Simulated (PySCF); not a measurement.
Geometry relaxation, with input and output: CHBrSi

CHBrSi, computed with RKS PBE-D4/def2-SVP, density fitting (PySCF 2.14.0).

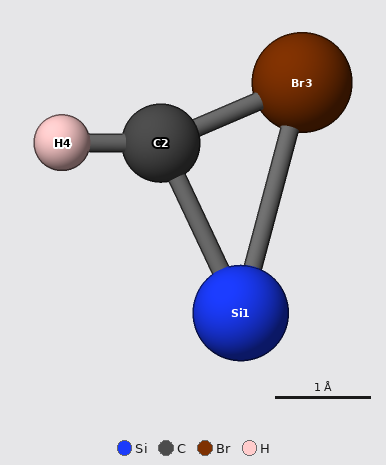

**Figure 1.** The input geometry (ball-and-stick view, seen at an oblique angle; atoms are numbered from 1 in the order of the input).

## Input file
```python
import json, numpy as np
from pyscf import gto, scf, dft, mp, cc
EV, BOHR = 27.211386245988, 0.529177210903
mol = gto.M(atom="""
Si 1.061630 -0.880515 0.811163
C -0.345566 0.015751 -0.258711
Br 0.361999 1.523099 0.105521
H -1.051892 -0.671988 -0.696132
""", basis="def2-svp", charge=0, spin=0, max_memory=4335, verbose=0)
def mean_field(mol, dm=None):
    mf = dft.RKS(mol, xc="pbe").density_fit()
    mf.conv_tol = 1e-9; mf.grids.level = 4
    mf.kernel(dm0=dm)
    if not mf.converged: mf = mf.newton().run(mf.mo_coeff, mf.mo_occ)
    assert mf.converged
    return mf
def d4(mol):
    from pyscf.dispersion.dftd4 import DFTD4Dispersion
    real = gto.M(atom=[(mol.atom_pure_symbol(i), mol.atom_coord(i)) for i in range(4)], unit='B', charge=mol.charge, spin=None, basis='def2-svp', verbose=0)
    r = DFTD4Dispersion(real, xc="pbe", atm=True).get_dispersion(grad=True); return r["energy"], r["gradient"]
def energy_and_gradient(mol, dm=None):
    mf = mean_field(mol, dm); e, g = d4(mol)
    return mf, (mf.e_tot + e) * EV, (mf.nuc_grad_method().kernel()[:4] + g) * EV / BOHR
out = {}
# rational-function steps on a BFGS-updated Hessian; the first Hessian (eV/A^2) comes from GFN2-xTB
H = np.load("h0.npy"); x = mol.atom_coords(unit="A").ravel(); dm = old = None; trust = 0.2; steps = []
for it in range(90):
    mol.set_geom_(x.reshape(-1, 3), unit="A"); mf, e, g = energy_and_gradient(mol, dm); g = g.ravel(); dm = mf.make_rdm1()
    print(f"relax step {it + 1}: E = {e:.6f} eV, largest force component {abs(g).max():.4f} eV/A", flush=True); steps.append([e, x.reshape(-1, 3).tolist(), (-g).reshape(-1, 3).tolist()])
    if abs(g).max() < 0.03: out['converged'] = True; break
    if old is not None:
        s, z = x - old[0], g - old[1]
        if s @ z > 1e-8: H = H + np.outer(z, z) / (s @ z) - np.outer(H @ s, H @ s) / (s @ H @ s)
        trust = max(0.03, trust / 2) if e > old[2] + 1e-4 else min(0.35, trust * 1.3)
    w, V = np.linalg.eigh(H); w = np.maximum(abs(w), 0.08); f = V.T @ g; M = np.diag(np.append(w, 0.0)); M[-1, :-1] = M[:-1, -1] = f
    dx = V @ (-f / (w - np.linalg.eigvalsh(M)[0])); big = np.linalg.norm(dx.reshape(-1, 3), axis=1).max(); dx *= min(1, trust / big)
    old = (x, g, e); x = x + dx
out.update(energy=e, forces=steps[-1][2], positions=steps[-1][1], steps=steps)
out['s2'] = mf.spin_square()[0]; out['nelec'] = mol.nelec
print(f"Total energy {out['energy']:.6f} eV, <S^2> {out['s2']:.4f}")
json.dump(out, open("out.json", "w"), default=float)
```

Run on 2 threads of AMD EPYC, 23 GiB of memory available, shared host.

Launch command:
```bash
OMP_NUM_THREADS=2 python run.py
```

## Log
```
relax step 1: E = -78945.224211 eV, largest force component 7.8828 eV/A
relax step 2: E = -78946.676994 eV, largest force component 4.7279 eV/A
relax step 3: E = -78947.075136 eV, largest force component 1.6634 eV/A
relax step 4: E = -78946.970949 eV, largest force component 2.6092 eV/A
relax step 5: E = -78947.127792 eV, largest force component 0.5969 eV/A
relax step 6: E = -78947.152523 eV, largest force component 0.4107 eV/A
relax step 7: E = -78947.161919 eV, largest force component 0.3426 eV/A
relax step 8: E = -78947.170279 eV, largest force component 0.4039 eV/A
relax step 9: E = -78947.175493 eV, largest force component 0.0774 eV/A
relax step 10: E = -78947.176566 eV, largest force component 0.0698 eV/A
relax step 11: E = -78947.176069 eV, largest force component 0.1049 eV/A
relax step 12: E = -78947.176927 eV, largest force component 0.0120 eV/A
```

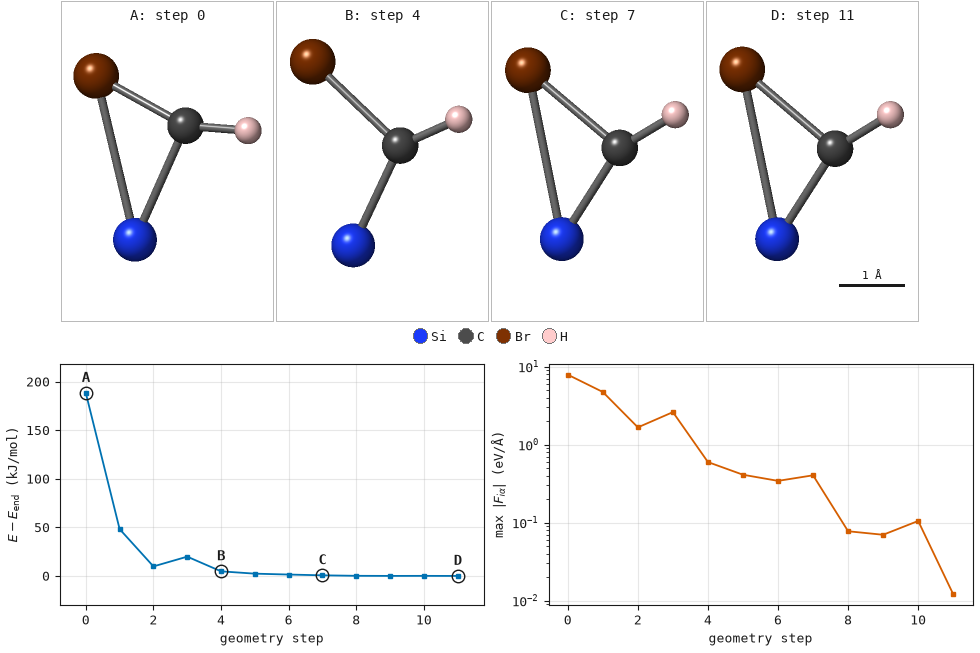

**Figure 2.** Frames of the relaxation (ball-and-stick view, seen at a tilt) above the curves, on which the letters mark them (the first geometry is step 0 here and step 1 in the log).

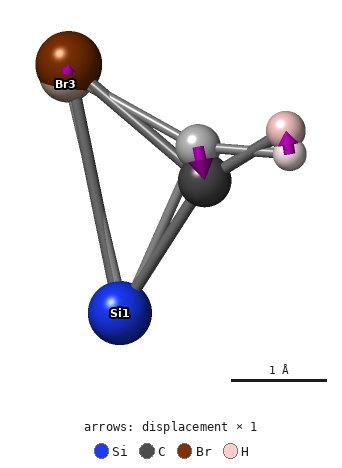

**Figure 3.** Start (faint) and end (solid) with the displacements as pink arrows, at true length (ball-and-stick view, seen at a tilt). The two geometries are laid on each other by the best rigid fit. The energy falls by 188.4 kJ/mol in 11 geometry steps. Largest force component: 7.9 eV/Å at the start, 0.012 eV/Å at the end. C2 moves most after the best rigid fit: 0.36 Å. By element the largest moves are C 0.36 Å, H 0.25 Å, Br 0.10 Å, Si 0.05 Å. Distances before and after: C2–Br3 1.705 → 1.991 Å, Si1–C2 1.982 → 1.735 Å, Si1–Br3 2.601 → 2.674 Å, C2–H4 1.079 → 1.099 Å. Among the angles that change: Br3–C2–H4 157.3° → 113.6°, Si1–C2–H4 113.3° → 154.9°, Si1–Br3–C2 49.6° → 40.4°. (Atoms are counted from 1 in the order of the input.)

```
Total energy -78947.176927 eV, <S^2> 0.0000
```

## Trajectory as extended XYZ (Å, eV, eV/Å), 12 frames, from step=1 to step=12
```
4
Properties=species:S:1:pos:R:3:forces:R:3 step=1 energy=-78945.22421
Si    1.0616   -0.8805    0.8112   -2.2746   1.1327  -1.7004
C    -0.3456    0.0158   -0.2587    2.0195  -7.8828   2.1224
Br    0.3620    1.5231    0.1055    1.4460   5.8084   0.5014
H    -1.0519   -0.6720   -0.6961   -1.1912   0.9423  -0.9234
4
Properties=species:S:1:pos:R:3:forces:R:3 step=2 energy=-78946.67699
Si    1.0164   -0.9044    0.7815    0.1520  -0.1671   0.1232
C    -0.2180   -0.1011   -0.1583   -1.0210  -4.7279  -0.3022
Br    0.2975    1.5859    0.0545    0.5106   3.6126   0.0383
H    -1.0698   -0.5940   -0.7158    0.3580   1.2827   0.1408
4
Properties=species:S:1:pos:R:3:forces:R:3 step=3 energy=-78947.07514
Si    1.1081   -0.8740    0.8436    0.8692  -0.3047   0.6401
C    -0.1506   -0.2088   -0.1012   -1.6634  -0.7013  -1.1137
Br    0.1041    1.6815   -0.0906    0.0462   0.4213  -0.0046
H    -1.0355   -0.6122   -0.6899    0.7482   0.5843   0.4782
4
Properties=species:S:1:pos:R:3:forces:R:3 step=4 energy=-78946.97095
Si    1.2680   -0.5901    0.9331   -1.4512   0.5661  -1.0750
C    -0.1810   -0.2999   -0.1155    2.6092   0.8683   1.7632
Br   -0.1095    1.7314   -0.2473   -0.0871  -1.2901   0.0541
H    -0.9508   -0.8560   -0.6087   -1.0704  -0.1443  -0.7423
4
Properties=species:S:1:pos:R:3:forces:R:3 step=5 energy=-78947.12779
Si    1.1958   -0.7377    0.8939   -0.3553   0.3156  -0.2785
C    -0.1682   -0.2634   -0.1096    0.5969  -0.1022   0.4294
Br    0.0059    1.6919   -0.1623   -0.0221  -0.3818   0.0186
H    -1.0062   -0.7059   -0.6604   -0.2199   0.1686  -0.1698
4
Properties=species:S:1:pos:R:3:forces:R:3 step=6 energy=-78947.15252
Si    1.1893   -0.7251    0.8890   -0.0815   0.1503  -0.0713
C    -0.1699   -0.2802   -0.1096   -0.1971  -0.4107  -0.1013
Br    0.0398    1.6528   -0.1344    0.0667   0.0986   0.0380
H    -1.0371   -0.6610   -0.6869    0.2117   0.1619   0.1342
4
Properties=species:S:1:pos:R:3:forces:R:3 step=7 energy=-78947.16192
Si    1.1931   -0.6380    0.8766    0.3362  -0.0209   0.2394
C    -0.1804   -0.3071   -0.1135   -0.2570  -0.3426  -0.1568
Br    0.0401    1.6271   -0.1275    0.0253   0.2952  -0.0071
H    -1.0348   -0.6944   -0.6816   -0.1041   0.0683  -0.0755
4
Properties=species:S:1:pos:R:3:forces:R:3 step=8 energy=-78947.17028
Si    1.2286   -0.5466    0.8829   -0.1626  -0.0477  -0.1055
C    -0.1882   -0.3501   -0.1147    0.2125  -0.3408   0.1677
Br    0.0313    1.5991   -0.1317   -0.0069   0.4039  -0.0385
H    -1.0510   -0.7151   -0.6860   -0.0433  -0.0152  -0.0237
4
Properties=species:S:1:pos:R:3:forces:R:3 step=9 energy=-78947.17549
Si    1.2279   -0.5418    0.9063   -0.0774   0.0490  -0.0654
C    -0.1724   -0.3588   -0.1090   -0.0040   0.0013   0.0156
Br    0.0007    1.6185   -0.1672    0.0467  -0.0170   0.0322
H    -1.0360   -0.7287   -0.6801    0.0342  -0.0331   0.0173
4
Properties=species:S:1:pos:R:3:forces:R:3 step=10 energy=-78947.17657
Si    1.2455   -0.5230    0.8769   -0.0558   0.0216  -0.0295
C    -0.1793   -0.3620   -0.1052    0.0698  -0.0117   0.0173
Br   -0.0150    1.6183   -0.1464    0.0136   0.0073   0.0129
H    -1.0357   -0.7417   -0.6778   -0.0280  -0.0172  -0.0006
4
Properties=species:S:1:pos:R:3:forces:R:3 step=11 energy=-78947.17607
Si    1.2079   -0.4907    0.9249   -0.0065  -0.0244  -0.0231
C    -0.1764   -0.3691   -0.1169    0.0525  -0.0301   0.1049
Br    0.0124    1.6107   -0.1866   -0.0189   0.0523  -0.0275
H    -1.0373   -0.7568   -0.6759   -0.0275   0.0018  -0.0546
4
Properties=species:S:1:pos:R:3:forces:R:3 step=12 energy=-78947.17693
Si    1.2296   -0.5058    0.8948    0.0120  -0.0017   0.0074
C    -0.1791   -0.3671   -0.1091   -0.0102  -0.0094  -0.0026
Br   -0.0077    1.6153   -0.1639    0.0002   0.0117  -0.0014
H    -1.0375   -0.7505   -0.6774   -0.0025  -0.0006  -0.0037
```

## Summary

```tsv
quantity	value
outcome	converged
total energy	−78947.1769 eV
largest force (length of the vector) at the end	0.014 eV/Å
wall time	36 s (CPU time 69 s)
peak memory	0.66 GiB
```
